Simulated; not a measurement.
**Mn2AlCu3: from a guess to a relaxed structure**

Aim: relax a trial structure of Mn2AlCu3 and see where it ends.

Computed with an electronic-structure code (DFT PBE, scalar-relativistic, plane waves, PAW, unless a step's input says otherwise).

2 further runs of the same task are left out: 1 that didn't finish, 1 set aside as unsound or not needed.

## 1. The starting structure

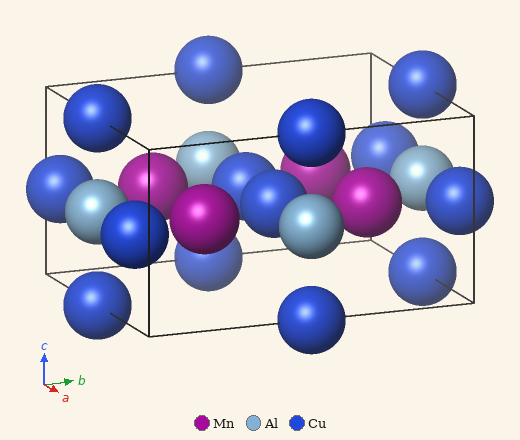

Start, viewed slightly off an axis; manganese purple, aluminium light blue, copper blue. Atoms on the faces are drawn again on the opposite ones. The cell drawn here is the conventional one.

Coordinates:

```cif
data_structure
_symmetry_space_group_name_H-M 'Cmmm'
_symmetry_Int_Tables_number 65
_cell_length_a 5.9009
_cell_length_b 7.6694
_cell_length_c 4.2196
_cell_angle_alpha 90.000
_cell_angle_beta 90.000
_cell_angle_gamma 90.000
_cell_volume 190.96
loop_
_atom_site_label
_atom_site_type_symbol
_atom_site_symmetry_multiplicity
_atom_site_Wyckoff_symbol
_atom_site_fract_x
_atom_site_fract_y
_atom_site_fract_z
_atom_site_occupancy
Mn1 Mn 4 f 0.25000 0.25000 0.50000 1
Al1 Al 2 c 0.50000 0.00000 0.50000 1
Cu1 Cu 4 h 0.86181 0.00000 0.50000 1
Cu2 Cu 2 b 0.50000 0.00000 0.00000 1
```

Recipe of the guess: random cell by space group and Wyckoff sites (Cmmm, No. 65). Lengths come from tabulated atomic sizes and are only a guess.

## 2. The guess as it stands, on a coarse mesh

Contents of input.yaml:

```yaml
crystal:
  lattice:
    - [2.95044989, -3.83468224, 0.0]
    - [2.95044989, 3.83468224, 0.0]
    - [0.0, 0.0, 4.2195769]
  atoms:
    - { symbol: Mn, position: [0.0, 0.5, 0.5], spin: 4.0 }
    - { symbol: Mn, position: [0.5, 0.0, 0.5], spin: 4.0 }
    - { symbol: Al, position: [0.5, 0.5, 0.5] }
    - { symbol: Cu, position: [0.86180823, 0.86180823, 0.5] }
    - { symbol: Cu, position: [0.13819177, 0.13819177, 0.5] }
    - { symbol: Cu, position: [0.5, 0.5, 0.0] }
basis:
  ecutwfc: 420
kpoints:
  mp_grid: { grid: [4, 4, 4] }
hamiltonian:
  xc: pbe
scf:
  occupations: { method: gaussian, width: 0.1 }
  lower_state_search: "off"
output:
  forces: true
  stress: true
  eigenvalues: true
  populations: true
magnetization:
  spin_polarized: true
```

Command:

```sh
$ dft run input.yaml --threads 4 --pin off --max-ram 8192MiB --backend cpu --events-out ev --progress --plain --runs-dir out
```

Log, shortened:

```text
[...]
SCF converged after 19 iterations
Magnetization: 6.5893 μB (48.2946 up, 41.7054 down)
Absolute magnetization: 7.3151 μB (∫|ρ↑−ρ↓|, with the PAW one-centre terms)
Spin contamination: 0.3171 ħ² per cell (⟨S²⟩ above its minimum at these occupations)
Per-site moments (μB) at R_I (Å): [(2.7594716484870823, 0.8364186237581386), (2.7594716484870787, 0.8364186237581386), (-0.04730278126319196, 0.870287735625), (0.17321267161855983, 0.6727510227824188), (0.17321267161856005, 0.6727510227824188), (0.023603883880727906, 0.870287735625)]
Free energy (F): -28196.365644 eV
[...]
E sigma→0 (E₀):  -28196.358359 eV
Entropy (-TS):   -0.014569 eV (-2.428 meV/atom)
Fermi energy:    11.296899 eV
[...]
  atom   4  Cu   -16.49312284    -0.00000000     0.00000000
  atom   5  Cu    16.49312284     0.00000000    -0.00000000
  atom   6  Cu     0.00000000     0.00000000     0.00000000
[...]
--- Stress (GPa, compression-positive) ---
       86.696385      -0.000000      -0.000000
       -0.000000      60.655489      -0.000000
       -0.000000      -0.000000      14.454608
  P = ⅓ Tr σ = 53.9355 GPa (539.355 kbar)
--- Band table (eV; the first three rows and the last of 42) ---
[...]
--- Löwdin populations: 6 sites ---
  site symbol       q [e]    m [muB]
     0     Mn     14.6230     3.3412
     1     Mn     14.6230     3.3412
     2     Al      4.2597    -0.2407
     3     Cu     18.6066     0.1226
     4     Cu     18.6066     0.1226
     5     Cu     18.4971     0.0250
  spilling = 0.008712 (of n_electrons = 90.000000)
```

Wall time 11 s (4 threads of Intel Xeon at 2.70GHz, shared host); peak memory 0.62 GiB.

By site:

```
atom  moment in the atom's sphere (μB)  Löwdin electrons
 Mn1                              2.76             14.62
 Mn2                              2.76             14.62
 Al3                             -0.05              4.26
 Cu4                              0.17             18.61
 Cu5                              0.17             18.61
 Cu6                              0.02             18.50
```

The Löwdin counts miss 0.78 of the 90 electrons, which the atomic orbitals do not span, so they are no charges.

The probe gives pressure 53.9 GPa, largest force 16.49 eV/Å, gap on this mesh none (metal). A cheap, loose relaxation comes first.

[end of part 1 of 3]
